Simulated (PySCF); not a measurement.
# C₃H₈GeO₂Si: what the fields show

```xyz
15

C    -2.8535    0.3946   -0.2515
O    -2.0920   -0.3299    0.6680
Si   -0.7737   -1.2359    0.4654
O    -1.0481   -2.2793   -0.7592
C     0.7535   -0.2487    0.0493
C     1.7485    0.3900   -0.2131
Ge    3.3126    1.3785   -0.6037
H    -3.8060    0.6391    0.2218
H    -3.0389   -0.1907   -1.1542
H    -2.3403    1.3198   -0.5264
H    -0.6716   -1.8668    1.7690
H    -0.3701   -2.8695   -1.0722
H     4.4333    0.8773    0.2440
H     3.6642    1.2056   -2.0442
H     3.0777    2.8241   -0.3206
```

Geometry: GFN2-xTB.

Theory: wB97X-D/def2-SVPD, SCF density, gas phase (PySCF 2.14.0).

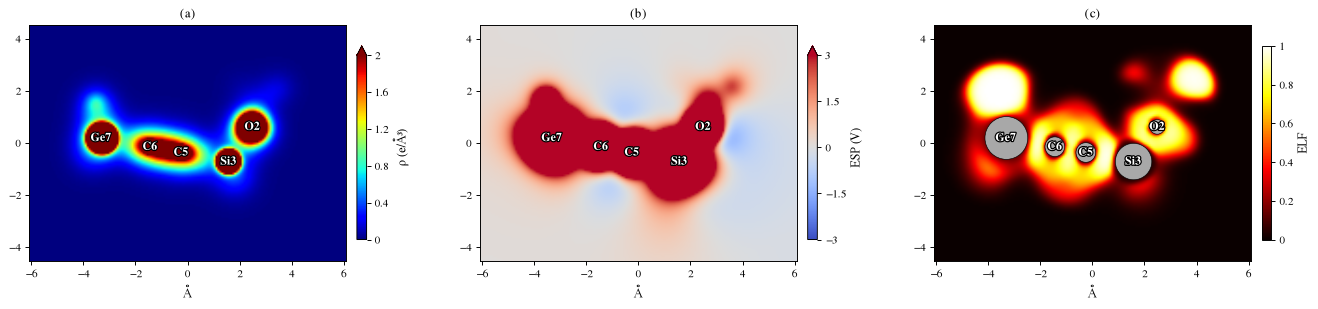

Figure 1. (a) electron density; (b) electrostatic potential; (c) electron localisation function on the plane of atoms O2, Si3 and C5. Grey discs cover the atomic cores in the ELF map.

**What does the map show?**

- The section cuts through O, Si, C and Ge sites.
- C–C (1.21 Å): ρ is about 2.7 e/Å³ halfway; the ELF peaks at about 0.85 between the atoms: a short, multiple covalent bond.
- Si–O (1.61 Å): ρ at the midpoint is about 1.2 e/Å³; the ELF peaks at about 0.85 between the atoms; a short, strongly polar bond.
- C–Si (1.87 Å): the density is about 0.93 e/Å³ at the midpoint; the ELF peaks at about 1 between the atoms (localised, covalent bonding).
- C–Ge (1.89 Å): ρ is about 0.92 e/Å³ halfway; the ELF peaks at about 0.95 in the valence shell of C, 0.7 Å from its nucleus, and is about 0.65 at the midpoint.
- The ELF also peaks beside O2, away from the bonds: lone-pair regions.
- In this plane, outside the dense part of the molecule, the potential is most negative (−1.2 V) near O2.

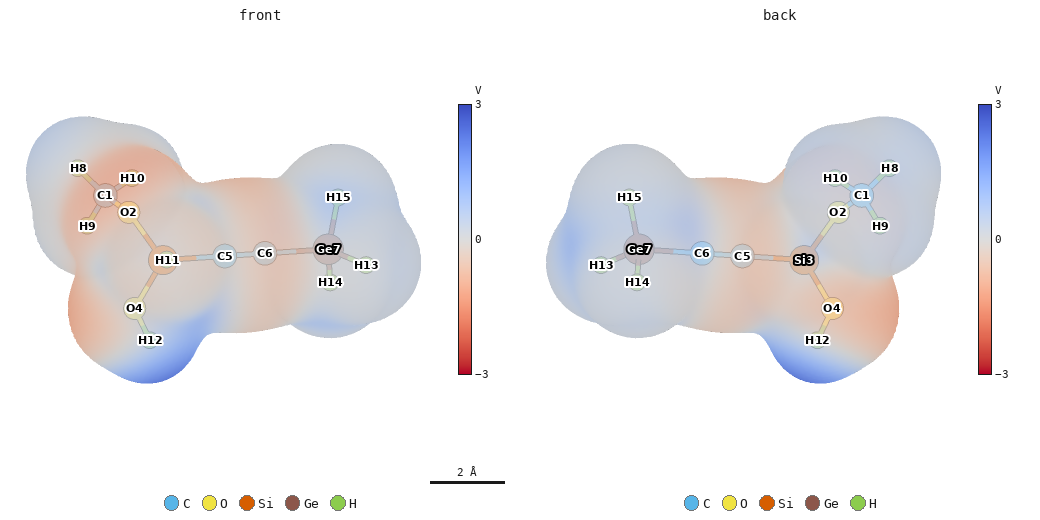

Figure 2. The electrostatic potential painted on the density surface at 0.001 e/bohr³, seen from the front and from behind; the colour scale runs from red (negative) to blue (positive).

**Describe the electrostatic potential map.**

The most negative region (about −1.1 V) lies over O2 and O4, the most positive (about +2.1 V) over H12.

**What dipole moment does the calculation give?**

Its dipole moment is 1.73 D.

Timing: the TDDFT wB97X-D/def2-SVPD run behind this (15 atoms in its input) took 83 s on one thread of Arm Neoverse V1, with a peak memory of 1 GiB. The host was shared, so the time is rough.
